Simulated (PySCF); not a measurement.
# Run report: C$_{6}$H$_{6}$O, single-point calculation (part 1 of 2)

The run: single-point calculation of C$_{6}$H$_{6}$O, SMILES C=Cc1ccco1. Method and program: CASSCF/cc-pVDZ, RHF (PySCF 2.14.0).

The geometry comes from this level: PBE0-D4/def2-TZVP. Figures and captions count atoms from 1; the log counts them from 0 in places.

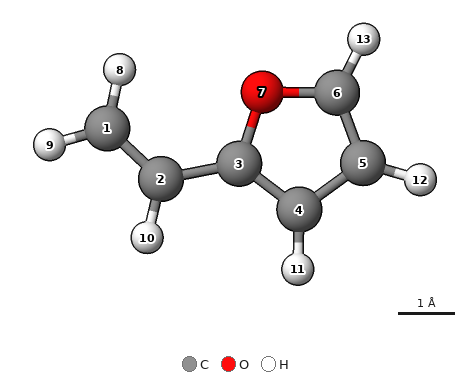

Figure 1. The structure (ball-and-stick view, seen on its broad side; atoms are numbered from 1 in the order of the input).

The input (calc.py)
```python
from pyscf import gto, scf, mcscf

molecule = gto.Mole()
molecule.atom = 'start.xyz'
molecule.verbose = 4
molecule.basis = 'cc-pvdz'
molecule.charge = 0
molecule.max_memory = 39680
molecule.build()

hf = scf.RHF(molecule)
hf.conv_tol = 1e-09
hf.kernel()

cas = mcscf.CASSCF(hf, 6, 6)
cas.fix_spin_(ss=0.0)
cas.natorb = True
cas.kernel()
energy = cas.e_tot
print('E(%s) = %.9f' % ('CASSCF', energy))
```

File start.xyz
```
13
C6H6O
C      1.598400     0.733400     1.772100
C      1.254100    -0.233100     0.921900
C      0.143000    -0.191300     0.011000
C     -0.316800    -1.095400    -0.901000
C     -1.454700    -0.508100    -1.518200
C     -1.603500     0.706800    -0.938200
O     -0.645400     0.913600    -0.011500
H      1.036900     1.657700     1.835900
H      2.453300     0.619900     2.426000
H      1.834100    -1.149900     0.878500
H      0.113200    -2.064000    -1.101100
H     -2.078900    -0.930600    -2.289000
H     -2.313300     1.506300    -1.071600
```

Hardware: 4 threads of Arm Neoverse N1, 90 GiB of memory available, host not shared.

Launched with:
```bash
OMP_NUM_THREADS=4 python calc.py
```

Log
```
PySCF version 2.14.0

[INPUT] num. atoms = 13
[INPUT] num. electrons = 50
[INPUT] charge = 0
[INPUT] spin (= nelec alpha-beta = 2S) = 0
[INPUT] symmetry False subgroup None
[INPUT] Mole.unit = angstrom
[INPUT] Symbol           X                Y                Z      unit          X                Y                Z       unit  Magmom
[INPUT]  1 C      1.598400000000   0.733400000000   1.772100000000 AA    3.020538237505   1.385925139756   3.348783665342 Bohr   0.0
[INPUT]  2 C      1.254100000000  -0.233100000000   0.921900000000 AA    2.369905532817  -0.440495159636   1.742138514237 Bohr   0.0
[INPUT]  3 C      0.143000000000  -0.191300000000   0.011000000000 AA    0.270230835813  -0.361504607629   0.020786987370 Bohr   0.0
[INPUT]  4 C     -0.316800000000  -1.095400000000  -0.901000000000 AA   -0.598665236262  -2.070005996849  -1.702643238233 Bohr   0.0
[INPUT]  5 C     -1.454700000000  -0.508100000000  -1.518200000000 AA   -2.748984593405  -0.960169843892  -2.868982202315 Bohr   0.0
[INPUT]  6 C     -1.603500000000   0.706800000000  -0.938200000000 AA   -3.030175840740   1.335658424843  -1.772941050067 Bohr   0.0
[INPUT]  7 O     -0.645400000000   0.913600000000  -0.011500000000 AA   -1.219629240794   1.726453787403  -0.021731850432 Bohr   0.0
[INPUT]  8 H      1.036900000000   1.657700000000   1.835900000000 AA    1.959457018562   3.132598996692   3.469348192089 Bohr   0.0
[INPUT]  9 H      2.453300000000   0.619900000000   2.426000000000 AA    4.636065101395   1.171441224618   4.584475578195 Bohr   0.0
[INPUT] 10 H      1.834100000000  -1.149900000000   0.878500000000 AA    3.465946685065  -2.172996070637   1.660124400430 Bohr   0.0
[INPUT] 11 H      0.113200000000  -2.064000000000  -1.101100000000 AA    0.213916997301  -3.900394721102  -2.080777435759 Bohr   0.0
[INPUT] 12 H     -2.078900000000  -0.930600000000  -2.289000000000 AA   -3.928551640358  -1.758579131520  -4.325583099129 Bohr   0.0
[INPUT] 13 H     -2.313300000000   1.506300000000  -1.071600000000 AA   -4.371503443956   2.846494461432  -2.025030515084 Bohr   0.0

nuclear repulsion = 272.836456973341
number of shells = 53
number of NR pGTOs = 224
number of NR cGTOs = 128
basis = cc-pvdz
ecp = {}

******** <class 'pyscf.scf.hf.RHF'> ********
method = RHF
initial guess = minao
damping factor = 0
level_shift factor = 0
DIIS = <class 'pyscf.scf.diis.CDIIS'>
diis_start_cycle = 1
diis_space = 8
diis_damp = 0
SCF conv_tol = 1e-09
SCF conv_tol_grad = None
SCF max_cycles = 50
direct_scf = True
direct_scf_tol = 1e-13
Set gradient conv threshold to 3.16228e-05
Initial guess from minao.
init E= -307.668380416277
  HOMO = -0.170798653347386  LUMO = 0.0108471164764694  gap/eV = 4.94283
cycle= 1 E= -305.446350516555  delta_E= 2.22  |g|= 0.531  |ddm|= 3.56
  HOMO = -0.312793565884571  LUMO = 0.0822216736657078  gap/eV = 10.74891
cycle= 2 E= -305.527080024329  delta_E= -0.0807  |g|= 0.224  |ddm|= 0.696
  HOMO = -0.282881702516584  LUMO = 0.107537716472023  gap/eV = 10.62385
cycle= 3 E= -305.538041608491  delta_E= -0.011  |g|= 0.0862  |ddm|= 0.234
  HOMO = -0.285760655517602  LUMO = 0.112009987698472  gap/eV = 10.82389
cycle= 4 E= -305.540003000242  delta_E= -0.00196  |g|= 0.0167  |ddm|= 0.112
  HOMO = -0.2882443554561  LUMO = 0.110724125546412  gap/eV = 10.85649
cycle= 5 E= -305.540098113879  delta_E= -9.51e-05  |g|= 0.00592  |ddm|= 0.0225
  HOMO = -0.288204485491708  LUMO = 0.11113715894704  gap/eV = 10.86664
cycle= 6 E= -305.540114960198  delta_E= -1.68e-05  |g|= 0.00193  |ddm|= 0.0089
  HOMO = -0.288147471510703  LUMO = 0.111410444824515  gap/eV = 10.87252
cycle= 7 E= -305.540118987124  delta_E= -4.03e-06  |g|= 0.000959  |ddm|= 0.00467
  HOMO = -0.288248020556372  LUMO = 0.11142355078251  gap/eV = 10.87562
cycle= 8 E= -305.540119867107  delta_E= -8.8e-07  |g|= 0.000371  |ddm|= 0.00246
  HOMO = -0.288267398029753  LUMO = 0.111399344076448  gap/eV = 10.87549
cycle= 9 E= -305.540120012318  delta_E= -1.45e-07  |g|= 0.000128  |ddm|= 0.00114
  HOMO = -0.288250178246334  LUMO = 0.111407850009035  gap/eV = 10.87525
cycle= 10 E= -305.540120026297  delta_E= -1.4e-08  |g|= 6.24e-05  |ddm|= 0.000303
  HOMO = -0.288250905357367  LUMO = 0.111398440339847  gap/eV = 10.87501
cycle= 11 E= -305.540120029325  delta_E= -3.03e-09  |g|= 1.85e-05  |ddm|= 0.000147
  HOMO = -0.28825002899906  LUMO = 0.111396208784603  gap/eV = 10.87493
cycle= 12 E= -305.540120029716  delta_E= -3.92e-10  |g|= 8.75e-06  |ddm|= 5.05e-05
  HOMO = -0.288249856233068  LUMO = 0.111396462089807  gap/eV = 10.87493
```

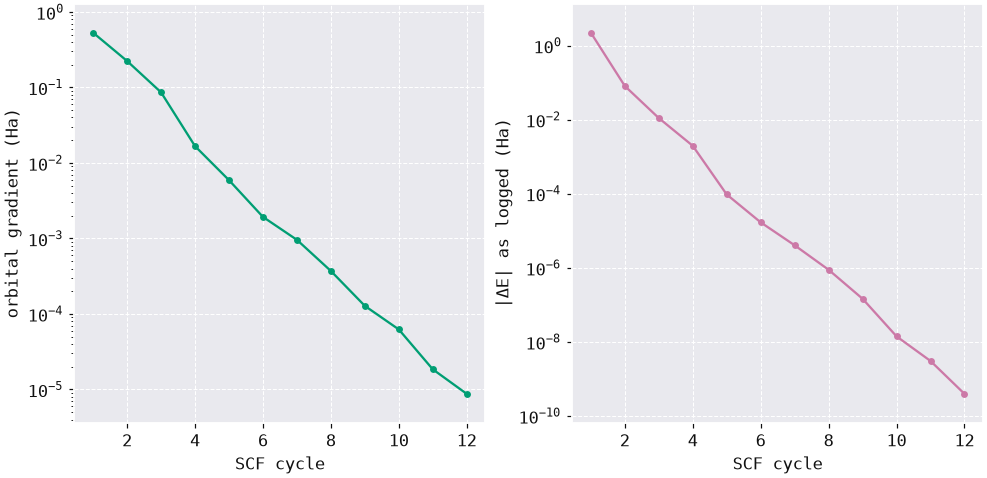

Figure 2. Convergence of the self-consistent field: orbital gradient and size of the energy change against the SCF cycle. The residual falls at every step.

```
Extra cycle  E= -305.540120029766  delta_E= -4.93e-11  |g|= 4.51e-06  |ddm|= 1.37e-05
converged SCF energy = -305.540120029766

******** <class 'pyscf.mcscf.mc1step.CASSCF'> ********
CAS (3e+3e, 6o), ncore = 22, nvir = 100
max_cycle_macro = 50
max_cycle_micro = 4
conv_tol = 1e-07
conv_tol_grad = None
orbital rotation max_stepsize = 0.02
orbital rotation threshold for CI restart = 0.01
augmented hessian ah_max_cycle = 30
augmented hessian ah_conv_tol = 1e-12
augmented hessian ah_linear dependence = 1e-14
augmented hessian ah_level shift = 1e-08
augmented hessian ah_start_tol = 2.5
augmented hessian ah_start_cycle = 3
augmented hessian ah_grad_trust_region = 3
kf_trust_region = 3
kf_interval = 4
ci_response_space = 4
ci_grad_trust_region = 3
with_dep4 0
natorb = True
canonicalization = True
sorting_mo_energy = False
ao2mo_level = 2
internal_rotation = False
******** <class 'pyscf.fci.addons.SpinPenaltyFCISolver'> ********
max. cycles = 50
conv_tol = 1e-08
davidson only = True
linear dependence = 1e-12
level shift = 0.001
max iter space = 12
nroots = 1
pspace_size = 400
spin = None
CASCI E = -305.550948225253  S^2 = 0.0000000
Set conv_tol_grad to 0.000316228
macro iter   1 ( 21 JK    4 micro), CASSCF E = -305.562258282087  dE = -1.13100568e-02  S^2 = 0.0000000
               |grad[o]|=0.0192  |grad[c]|=0.0243  |ddm|=0.0514  |maxRot[o]|=0.263
macro iter   2 ( 21 JK    4 micro), CASSCF E = -305.566866394105  dE = -4.60811202e-03  S^2 = 0.0000000
               |grad[o]|=0.0227  |grad[c]|=0.00946  |ddm|=0.0205  |maxRot[o]|=0.242
macro iter   3 ( 21 JK    4 micro), CASSCF E = -305.571927110618  dE = -5.06071651e-03  S^2 = 0.0000000
               |grad[o]|=0.00892  |grad[c]|=0.013  |ddm|=0.014  |maxRot[o]|=0.311
macro iter   4 ( 21 JK    4 micro), CASSCF E = -305.580758371347  dE = -8.83126073e-03  S^2 = 0.0000000
               |grad[o]|=0.0125  |grad[c]|=0.0135  |ddm|=0.0254  |maxRot[o]|=0.313
macro iter   5 ( 21 JK    4 micro), CASSCF E = -305.588185586251  dE = -7.42721490e-03  S^2 = 0.0000000
               |grad[o]|=0.0185  |grad[c]|=0.0107  |ddm|=0.0261  |maxRot[o]|=0.288
macro iter   6 ( 21 JK    4 micro), CASSCF E = -305.591085791997  dE = -2.90020575e-03  S^2 = 0.0000000
               |grad[o]|=0.0138  |grad[c]|=0.0093  |ddm|=0.0166  |maxRot[o]|=0.312
macro iter   7 ( 21 JK    4 micro), CASSCF E = -305.595603222676  dE = -4.51743068e-03  S^2 = 0.0000000
               |grad[o]|=0.0096  |grad[c]|=0.0106  |ddm|=0.008  |maxRot[o]|=0.313
macro iter   8 ( 21 JK    4 micro), CASSCF E = -305.601948293059  dE = -6.34507038e-03  S^2 = 0.0000000
               |grad[o]|=0.0123  |grad[c]|=0.00958  |ddm|=0.0178  |maxRot[o]|=0.313
macro iter   9 ( 21 JK    4 micro), CASSCF E = -305.607524932890  dE = -5.57663983e-03  S^2 = 0.0000000
               |grad[o]|=0.0148  |grad[c]|=0.00997  |ddm|=0.0148  |maxRot[o]|=0.165
macro iter  10 ( 21 JK    4 micro), CASSCF E = -305.612627501765  dE = -5.10256887e-03  S^2 = 0.0000000
               |grad[o]|=0.016  |grad[c]|=0.00841  |ddm|=0.0187  |maxRot[o]|=0.159
macro iter  11 ( 16 JK    4 micro), CASSCF E = -305.614433456570  dE = -1.80595480e-03  S^2 = 0.0000000
               |grad[o]|=0.0123  |grad[c]|=0.00346  |ddm|=0.015  |maxRot[o]|=0.109
macro iter  12 ( 14 JK    4 micro), CASSCF E = -305.614778412996  dE = -3.44956426e-04  S^2 = 0.0000000
               |grad[o]|=0.00537  |grad[c]|=0.00246  |ddm|=0.00485  |maxRot[o]|=0.0456
macro iter  13 ( 11 JK    4 micro), CASSCF E = -305.614887947158  dE = -1.09534162e-04  S^2 = 0.0000000
               |grad[o]|=0.00295  |grad[c]|=0.00087  |ddm|=0.00217  |maxRot[o]|=0.0334
macro iter  14 (  9 JK    3 micro), CASSCF E = -305.614899097071  dE = -1.11499136e-05  S^2 = 0.0000000
               |grad[o]|=0.000915  |grad[c]|=0.000111  |ddm|=0.00083  |maxRot[o]|=0.0127
macro iter  15 (  4 JK    1 micro), CASSCF E = -305.614899249713  dE = -1.52641633e-07  S^2 = 0.0000000
               |grad[o]|=0.000107  |grad[c]|=0.000105  |ddm|=8.65e-05  |maxRot[o]|=0.00145
macro iter  16 (  1 JK    1 micro), CASSCF E = -305.614899250447  dE = -7.33678007e-10  S^2 = 0.0000000
               |grad[o]|=2.57e-05  |grad[c]|=2.42e-05  |ddm|=2.37e-05  |maxRot[o]|=    0
1-step CASSCF converged in  16 macro (265 JK  57 micro) steps
CASSCF canonicalization
Natural occ [1.94687626 1.92918331 1.88585047 0.1168467  0.07005289 0.05119037]
Natural orbital (expansion on meta-Lowdin AOs) in CAS space
               #1        #2        #3        #4        #5
0 C 1s          -0.00000   0.00000  -0.00000  -0.00000  -0.00000
0 C 2s          -0.00005   0.00010  -0.00012  -0.00012  -0.00007
0 C 3s           0.00000   0.00000  -0.00001  -0.00001  -0.00001
0 C 2px         -0.10427   0.24697  -0.31865  -0.32895  -0.19202
0 C 2py         -0.07187   0.17021  -0.21961  -0.22670  -0.13235
0 C 2pz          0.12389  -0.29344   0.37861   0.39085   0.22814
0 C 3px          0.00231   0.00674  -0.02550  -0.01776   0.00040
0 C 3py          0.00159   0.00465  -0.01758  -0.01224   0.00028
0 C 3pz         -0.00275  -0.00801   0.03030   0.02111  -0.00048
0 C 3dxy         0.00454  -0.00964   0.01031   0.00057  -0.00431
0 C 3dyz        -0.00233   0.00397  -0.00597  -0.00067   0.00136
0 C 3dz^2       -0.00642   0.01445  -0.01405  -0.00052   0.00678
0 C 3dxz         0.00180  -0.00318   0.00454   0.00051  -0.00111
0 C 3dx2-y2     -0.00149   0.00187  -0.00426  -0.00070   0.00027
1 C 1s          -0.00000   0.00000  -0.00000  -0.00000  -0.00000
1 C 2s          -0.00000   0.00002  -0.00002   0.00004   0.00001
1 C 3s          -0.00000   0.00000  -0.00000   0.00000  -0.00000
1 C 2px         -0.17358   0.31263  -0.21309   0.24279   0.22291
1 C 2py         -0.11959   0.21541  -0.14683   0.16730   0.15358
1 C 2pz          0.20619  -0.37143   0.25319  -0.28849  -0.26483
1 C 3px          0.00003   0.00865  -0.01422   0.00366   0.00843
1 C 3py          0.00002   0.00596  -0.00979   0.00252   0.00581
1 C 3pz         -0.00003  -0.01028   0.01689  -0.00435  -0.01002
1 C 3dxy         0.00029   0.00576  -0.01484  -0.01244   0.00295
1 C 3dyz         0.00272  -0.00769   0.00333  -0.00011  -0.00090
1 C 3dz^2       -0.00272  -0.00432   0.02449   0.02286  -0.00468
1 C 3dxz        -0.00178   0.00543  -0.00304  -0.00062   0.00077
1 C 3dx2-y2      0.00366  -0.00811  -0.00077  -0.00445  -0.00017
2 C 1s           0.00000  -0.00000  -0.00000  -0.00000   0.00000
2 C 2s           0.00007  -0.00004  -0.00006  -0.00005   0.00002
2 C 3s          -0.00000  -0.00000  -0.00001  -0.00001   0.00001
2 C 2px         -0.24529   0.19206   0.23523   0.22007  -0.11970
```

The PySCF run behind this (13 atoms in its input) needed 48 s (wall time) on 4 threads of Arm Neoverse N1.
